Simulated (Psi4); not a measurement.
Single-point calculation, with input and output: CH$_{9}$NSi$_{2}$

The run: single-point calculation of CH$_{9}$NSi$_{2}$. Method and program: PBE/def2-SVP, RKS (Psi4 1.11).

The geometry comes from this level: PBE0-D4/def2-TZVP.

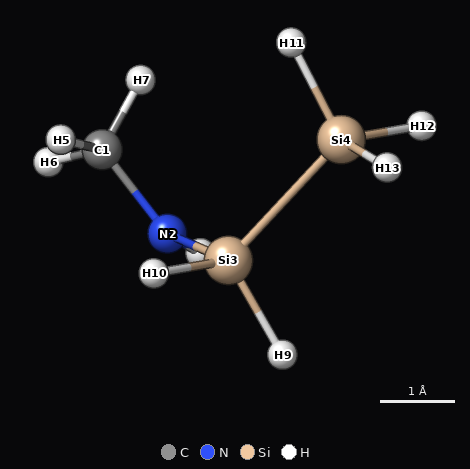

The structure as given in the input (ball-and-stick view, seen at a tilt; atoms are numbered from 1 in the order of the input). Bond lengths as drawn: C–H 1.09 to 1.10 Å, C–N 1.45 Å, H–N 1.01 Å, H–Si 1.49 Å, N–Si 1.72 Å and Si–Si 2.35 Å.

**Input file (job.in)**
```
memory 1600 mb

molecule m {
  C     -0.537300     1.715600    -0.830500
  N     -0.739300     1.081100     0.454800
  Si     0.356100    -0.081900     1.096900
  Si     0.581900    -2.055400    -0.167100
  H      0.528100     1.914000    -0.975500
  H     -1.050100     2.680500    -0.871200
  H     -0.878100     1.113100    -1.683100
  H     -1.709600     0.992000     0.712300
  H     -0.130400    -0.436600     2.458400
  H      1.705700     0.545500     1.192600
  H      1.019900    -1.748000    -1.558400
  H     -0.716200    -2.782900    -0.252300
  H      1.589600    -2.971800     0.438000
  symmetry c1
}

set basis def2-SVP
set scf_type df
set damping_percentage 30

E, wfn = energy("pbe", return_wfn=True)
print_variables()
```

Run as:
```bash
psi4 -i job.in -o job.out -n 1
```

**The program's output**
```
Psi4 1.11 release

   => Loading Basis Set <=

    Name: DEF2-SVP
    Role: ORBITAL
    Keyword: BASIS

         ---------------------------------------------------------
                                   SCF
                              RKS Reference
                        1 Threads,   1525 MiB Core
         ---------------------------------------------------------

  ==> Geometry <==

    Molecular point group: c1
    Full point group: C1

    Geometry (in Angstrom), charge = 0, multiplicity = 1:

       Center              X                  Y                   Z               Mass
    ------------   -----------------  -----------------  -----------------  -----------------
         C           -0.645003812398     1.987702761099    -1.070780800482    12.000000000000
         N           -0.847003812398     1.353202761099     0.214519199518    14.003074004430
         SI           0.248396187602     0.190202761099     0.856619199518    27.976926534650
         SI           0.474196187602    -1.783297238901    -0.407380800482    27.976926534650
         H            0.420396187602     2.186102761099    -1.215780800482     1.007825032230
         H           -1.157803812398     2.952602761099    -1.111480800482     1.007825032230
         H           -0.985803812398     1.385202761099    -1.923380800482     1.007825032230
         H           -1.817303812398     1.264102761099     0.472019199518     1.007825032230
         H           -0.238103812398    -0.164497238901     2.218119199518     1.007825032230
         H            1.597996187602     0.817602761099     0.952319199518     1.007825032230
         H            0.912196187602    -1.475897238901    -1.798680800482     1.007825032230
         H           -0.823903812398    -2.510797238901    -0.492580800482     1.007825032230
         H            1.481896187602    -2.699697238901     0.197719199518     1.007825032230

  Running in c1 symmetry.

  Rotational constants: A =      0.24132  B =      0.07304  C =      0.06135 [cm^-1]
  Rotational constants: A =   7234.71358  B =   2189.62864  C =   1839.24762 [MHz]
  Nuclear repulsion =  219.598463426535289

  Charge       = 0
  Multiplicity = 1
  Electrons    = 50
  Nalpha       = 25
  Nbeta        = 25

  ==> Algorithm <==

  SCF Algorithm Type is DF.
  DIIS enabled.
  MOM disabled.
  Fractional occupation disabled.
  Guess Type is SAD.
  Energy threshold   = 1.00e-06
  Density threshold  = 1.00e-06
  Integral threshold = 1.00e-12

  ==> Primary Basis <==

  Basis Set: DEF2-SVP
    Blend: DEF2-SVP
    Number of shells: 55
    Number of basis functions: 109
    Number of Cartesian functions: 113
    Spherical Harmonics?: true
    Max angular momentum: 2

  ==> DFT Potential <==

   => LibXC <=

    Version 7.1.2

   => Composite Functional: PBE <=

    PBE GGA Exchange-Correlation Functional

    Deriv               =              1
    GGA                 =           TRUE
    Meta                =          FALSE

    Exchange Hybrid     =          FALSE
    MP2 Hybrid          =          FALSE

   => Exchange Functionals <=

    1.0000     XC_GGA_X_PBE

   => Correlation Functionals <=

    1.0000     XC_GGA_C_PBE

   => LibXC Density Thresholds  <==

    XC_GGA_C_PBE:  1.00E-12
    XC_GGA_X_PBE:  1.00E-15

   => Molecular Quadrature <=

    Radial Scheme          =       TREUTLER
    Pruning Scheme         =           NONE
    Nuclear Scheme         =       TREUTLER

    Blocking Scheme        =         OCTREE
    BS radius alpha        =              1
    Pruning alpha          =              1
    Radial Points          =             75
    Spherical Points       =            302
    Total Points           =         278928
    Total Blocks           =           2087
    Max Points             =            256
    Max Functions          =            107
    Weights Tolerance      =       1.00E-15

   => Loading Basis Set <=

    Name: (DEF2-SVP AUX)
    Role: JKFIT
    Keyword: DF_BASIS_SCF

  ==> Integral Setup <==

  DFHelper Memory: AOs need 0.053 GiB; user supplied 0.487 GiB.
  SCF_SUBTYPE=INCORE selected. In-core MEM_DF algorithm will be used.
  Using in-core AOs.

  ==> MemDFJK: Density-Fitted J/K Matrices <==

    J tasked:                   Yes
    K tasked:                    No
    wK tasked:                   No
    Memory [MiB]:               498
    Algorithm:                 Core
    Schwarz Cutoff:           1E-12
    Mask sparsity (%):       4.0401
    Fitting Condition:        1E-10

   => Auxiliary Basis Set <=

  Basis Set: (DEF2-SVP AUX)
    Blend: DEF2-UNIVERSAL-JKFIT
    Number of shells: 180
    Number of basis functions: 570
    Number of Cartesian functions: 672
    Spherical Harmonics?: true
    Max angular momentum: 4

  Cached 100.0% of DFT collocation blocks in 0.631 [GiB].

  Minimum eigenvalue in the overlap matrix is 4.4937220379E-03.
  Reciprocal condition number of the overlap matrix is 7.9906252027E-04.
    Using symmetric orthogonalization.

  ==> Pre-Iterations <==

  SCF Guess: Superposition of Atomic Densities via on-the-fly atomic UHF (no occupation information).

   -------------------------
    Irrep   Nso     Nmo
   -------------------------
     A        109     109
   -------------------------
    Total     109     109
   -------------------------

  ==> Iterations <==

                           Total Energy        Delta E     RMS |[F,P]|

   @DF-RKS iter SAD:  -676.04928643171127   -6.76049e+02   0.00000e+00
   @DF-RKS iter   1:  -676.15101496694899   -1.01729e-01   7.99340e-03 ADIIS/DIIS
   @DF-RKS iter   2:  -674.79147620427659    1.35954e+00   1.56459e-02 ADIIS/DIIS/DAMP=30%
   @DF-RKS iter   3:  -674.11198790362528    6.79488e-01   2.27344e-03 ADIIS/DIIS/DAMP=30%
   @DF-RKS iter   4:  -675.74188431417122   -1.62990e+00   2.97722e-03 ADIIS/DIIS/DAMP=30%
   @DF-RKS iter   5:  -676.36257431465378   -6.20690e-01   1.67746e-03 ADIIS/DIIS/DAMP=30%
   @DF-RKS iter   6:  -676.41332566007793   -5.07513e-02   1.13956e-03 ADIIS/DIIS/DAMP=30%
   @DF-RKS iter   7:  -676.42471644812326   -1.13908e-02   6.77680e-04 ADIIS/DIIS/DAMP=30%
   @DF-RKS iter   8:  -676.49053953843918   -6.58231e-02   3.35884e-04 ADIIS/DIIS/DAMP=30%
   @DF-RKS iter   9:  -676.52352748691806   -3.29879e-02   2.28734e-04 ADIIS/DIIS/DAMP=30%
   @DF-RKS iter  10:  -676.54034935395555   -1.68219e-02   1.55867e-04 ADIIS/DIIS/DAMP=30%
   @DF-RKS iter  11:  -676.53822175225969    2.12760e-03   5.30713e-05 DIIS/DAMP=30%
   @DF-RKS iter  12:  -676.54938466374892   -1.11629e-02   2.77436e-05 DIIS/DAMP=30%
   @DF-RKS iter  13:  -676.55540086293149   -6.01620e-03   2.33375e-05 DIIS/DAMP=30%
   @DF-RKS iter  14:  -676.55599505926341   -5.94196e-04   1.57704e-05 DIIS/DAMP=30%
   @DF-RKS iter  15:  -676.55494639640494    1.04866e-03   2.07178e-06 DIIS/DAMP=30%
   @DF-RKS iter  16:  -676.55790711898908   -2.96072e-03   3.50132e-06 DIIS/DAMP=30%
   @DF-RKS iter  17:  -676.55781206805602    9.50509e-05   3.47817e-06 DIIS/DAMP=30%
   @DF-RKS iter  18:  -676.55761343629979    1.98632e-04   1.36236e-06 DIIS/DAMP=30%
   @DF-RKS iter  19:  -676.55783933580346   -2.25900e-04   1.53469e-06 DIIS/DAMP=30%
   @DF-RKS iter  20:  -676.55782312554300    1.62103e-05   9.55449e-07 DIIS/DAMP=30%
   @DF-RKS iter  21:  -676.55783720939075   -1.40838e-05   5.28242e-07 DIIS/DAMP=30%
   @DF-RKS iter  22:  -676.55787764574268   -4.04364e-05   4.19958e-07 DIIS/DAMP=30%
   @DF-RKS iter  23:  -676.55788125585502   -3.61011e-06   2.60075e-07 DIIS/DAMP=30%
   @DF-RKS iter  24:  -676.55787784944539    3.40641e-06   7.37329e-08 DIIS/DAMP=30%
   @DF-RKS iter  25:  -676.55790232045081   -2.44710e-05   6.99945e-08 DIIS/DAMP=30%
   @DF-RKS iter  26:  -676.55790213159787    1.88853e-07   2.39083e-08 DIIS/DAMP=30%
  Energy and wave function converged.

  ==> Post-Iterations <==

   Electrons on quadrature grid:
      Ntotal   =   49.9999902122 ; deviation = -9.788e-06

    Orbital Energies [Eh]
    ---------------------

    Doubly Occupied:

       1A    -65.402580     2A    -65.380386     3A    -13.980679
       4A     -9.923653     5A     -5.056369     6A     -5.039662
       7A     -3.471252     8A     -3.470472     9A     -3.470050
      10A     -3.453730    11A     -3.453718    12A     -3.453160
      13A     -0.794290    14A     -0.600136    15A     -0.504341
      16A     -0.460556    17A     -0.424856    18A     -0.384474
      19A     -0.368148    20A     -0.318168    21A     -0.313037
      22A     -0.301250    23A     -0.290328    24A     -0.268445
      25A     -0.189007

    Virtual:

      26A     -0.019618    27A      0.000395    28A      0.032217
      29A      0.037479    30A      0.051539    31A      0.059653
      32A      0.069261    33A      0.084473    34A      0.089454
      35A      0.117654    36A      0.131504    37A      0.170153
      38A      0.210046    39A      0.277607    40A      0.283381
      41A      0.291136    42A      0.298724    43A      0.312111
      44A      0.328409    45A      0.355351    46A      0.390357
      47A      0.435471    48A      0.446100    49A      0.467022
      50A      0.471857    51A      0.478694    52A      0.516790
      53A      0.525609    54A      0.545169    55A      0.555572
      56A      0.574058    57A      0.590382    58A      0.600951
      59A      0.623935    60A      0.635657    61A      0.655743
      62A      0.660139    63A      0.715742    64A      0.803602
      65A      0.829615    66A      0.851222    67A      0.858119
      68A      0.873682    69A      0.919335    70A      0.931875
      71A      0.974403    72A      1.081240    73A      1.142264
      74A      1.317893    75A      1.350487    76A      1.403124
      77A      1.429685    78A      1.455146    79A      1.468713
      80A      1.475952    81A      1.547517    82A      1.574808
      83A      1.605013    84A      1.656557    85A      1.659532
      86A      1.666513    87A      1.672326    88A      1.707665
      89A      1.733519    90A      1.766484    91A      1.844265
      92A      1.880035    93A      1.918260    94A      1.978523
      95A      2.033758    96A      2.094175    97A      2.121976
      98A      2.139558    99A      2.152642   100A      2.226129
     101A      2.300038   102A      2.466542   103A      2.516857
     104A      2.571399   105A      2.667142   106A      2.837698
     107A      2.880457   108A      2.932247   109A      3.201218

    Final Occupation by Irrep:
              A
    DOCC [    25 ]
    NA   [    25 ]
    NB   [    25 ]

  @DF-RKS Final Energy:  -676.55790213159787

   => Energetics <=

    Nuclear Repulsion Energy =            219.5984634265352895
    One-Electron Energy =               -1370.2417984235246422
    Two-Electron Energy =                 531.1463342239281928
    DFT Exchange-Correlation Energy =     -57.0609013585366966
    Empirical Dispersion Energy =           0.0000000000000000
    VV10 Nonlocal Energy =                  0.0000000000000000
    Total Energy =                       -676.5579021315978707

Computation Completed

Properties will be evaluated at   0.000000,   0.000000,   0.000000 [a0]

Properties computed using the SCF density matrix

 Multipole Moments:

 ------------------------------------------------------------------------------------
     Multipole            Electronic (a.u.)      Nuclear  (a.u.)        Total (a.u.)
 ------------------------------------------------------------------------------------

 L = 1.  Multiply by 2.5417464519 to convert [e a0] to [Debye]
 Dipole X            :          0.1146720           -0.5540500           -0.4393780
 Dipole Y            :         -1.2351530            1.6063391            0.3711861
 Dipole Z            :          2.3616902           -2.5236159           -0.1619257
 Magnitude           :                                                    0.5975383

 ------------------------------------------------------------------------------------

	total time  =         18 seconds =       0.30 minutes

  Variable Map:
  ----------------------------------------------------------------------------
  "CURRENT ENERGY"              =>    -676.557902131598
  "CURRENT REFERENCE ENERGY"    =>    -676.557902131598
  "DD SOLVATION ENERGY"         =>       0.000000000000
  "DFT FUNCTIONAL TOTAL ENERGY" =>    -676.557902131598
  "DFT TOTAL ENERGY"            =>    -676.557902131598
  "DFT VV10 ENERGY"             =>       0.000000000000
  "DFT XC ENERGY"               =>     -57.060901358537
  "GRID ELECTRONS ALPHA"        =>      24.999995106090
  "GRID ELECTRONS BETA"         =>      24.999995106090
  "GRID ELECTRONS TOTAL"        =>      49.999990212179
  "NUCLEAR REPULSION ENERGY"    =>     219.598463426535
  "ONE-ELECTRON ENERGY"         =>   -1370.241798423525
  "PCM POLARIZATION ENERGY"     =>       0.000000000000
  "PE ENERGY"                   =>       0.000000000000
  "SCF ITERATION ENERGY"        =>    -676.557902131598
  "SCF ITERATIONS"              =>      26.000000000000
  "SCF TOTAL ENERGY"            =>    -676.557902131598
  "TWO-ELECTRON ENERGY"         =>     531.146334223928
  "XC GRID RADIAL POINTS"       =>      75.000000000000
  "XC GRID SPHERICAL POINTS"    =>     302.000000000000
  "XC GRID TOTAL POINTS"        =>  278928.000000000000

  Array Variable Map:
  ----------------------------------------------------------------------------
  "CURRENT DIPOLE"              =>      -0.439377968671 ... -0.161925684971 1 by 3
  "SCF DIPOLE"                  =>      -0.439377968671 ... -0.161925684971 1 by 3
  "SCF TOTAL ENERGIES"          =>    -676.049286431711 ... -676.557902131598 1 by 27

    Psi4 run time: 0:00:17.98
```

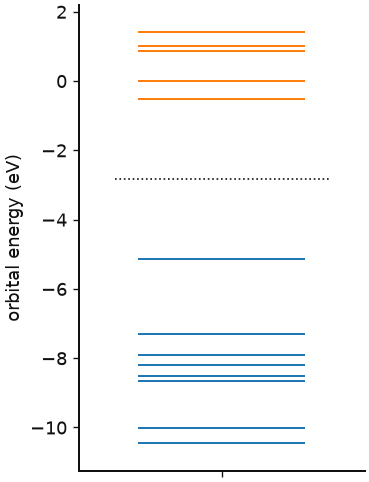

Orbital energies near the frontier; the dotted line parts filled from empty levels, and levels within 0.02 eV of each other stand side by side. Highest filled −5.14 eV, lowest empty −0.53 eV, 4.61 eV apart.

**Results in brief**

| quantity | value |
| --- | --- |
| outcome | converged |
| total energy | −676.557902 hartree |
| basis functions | 109 |
| HOMO | −5.14 eV |
| LUMO | −0.53 eV |
| dipole moment | 1.52 D |
| hardware | 1 thread of Intel Xeon (Sapphire Rapids), 16 GiB of memory available, shared host |
| wall time | 19 s |
| peak memory | 0.92 GiB |
